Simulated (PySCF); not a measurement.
System: C7H11Al.

Input

```
{"job": {"kind": "nmr", "xc": "PBE0", "basis": "pcSseg-1"}, "charge": 0, "multiplicity": 1}
C      0.666218     2.550295     0.085874
C      0.135549     1.359704     0.288300
C      0.477316     0.111545    -0.456378
C     -0.731548    -0.359626    -1.304000
C     -1.985810    -0.663368    -0.449853
Al    -1.039775    -1.479286     1.107346
C      0.797457    -0.953403     0.587265
C      2.050439    -1.249831     0.917164
H      0.383821     3.411819     0.667291
H      1.409294     2.715434    -0.677342
H     -0.607689     1.212365     1.073625
H      1.325803     0.297512    -1.122476
H     -0.943058     0.397828    -2.063991
H     -0.423397    -1.273542    -1.821939
H     -2.677201    -1.274136    -1.041096
H     -2.524049     0.272191    -0.247952
H     -1.505851    -2.304377     2.323458
H      2.275157    -1.993949     1.666338
H      2.907519    -0.767924     0.460903
```

Launched as:

```sh
OMP_NUM_THREADS=1 python probes_run.py task.json out
```

Geometry: GFN2-xTB.

Level of theory: PBE0/pcSseg-1, SCF density, gas phase, non-relativistic in PySCF.

What can the converged electron density and electron localisation function tell about the bonding?

C–C (1.33 Å): ρ at the midpoint is about 2.3 e/Å³; the ELF peaks at about 0.95 between the atoms: a short, multiple covalent bond.
C–Al (1.98 Å): the density is about 0.68 e/Å³ at the midpoint; the ELF peaks at about 0.95 between the atoms: a shared but strongly polarised pair.
C–H (1.08 Å): the density is about 2 e/Å³ at the midpoint; the ELF climbs to about 1 towards the hydrogen, as it does in any bond to H; an ordinary covalent bond to hydrogen.
Al–H (1.54 Å): ρ is about 0.59 e/Å³ halfway; the ELF climbs to about 1 towards the hydrogen.

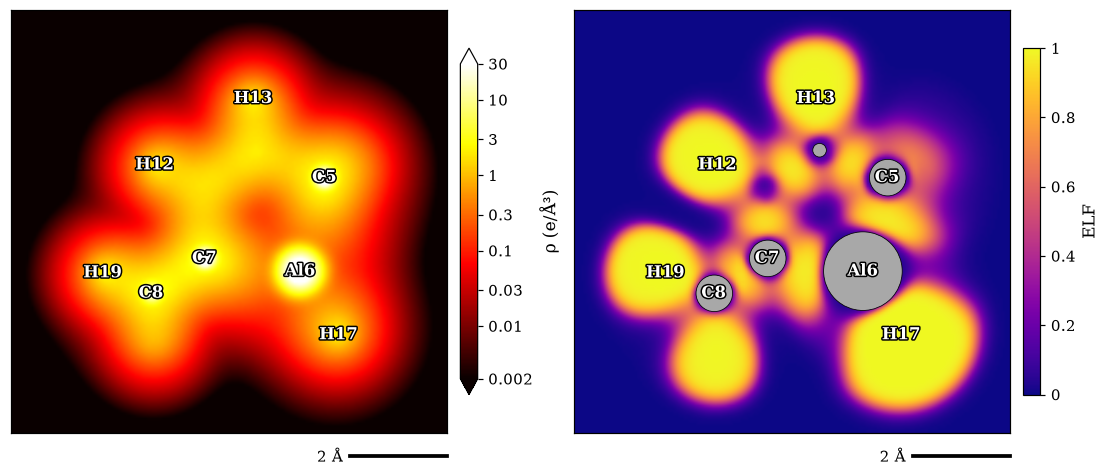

Computed electron density and electron localisation function on the plane of atoms C7, Al6 and H17, in this order. Grey discs cover the atomic cores in the ELF map. 

Cost: the PBE0/pcSseg-1 NMR shielding run behind this (19 atoms in its input) took 79 s of wall time on one thread of Arm Neoverse N1, with a peak memory of 0.83 GiB. The host was shared with other jobs.
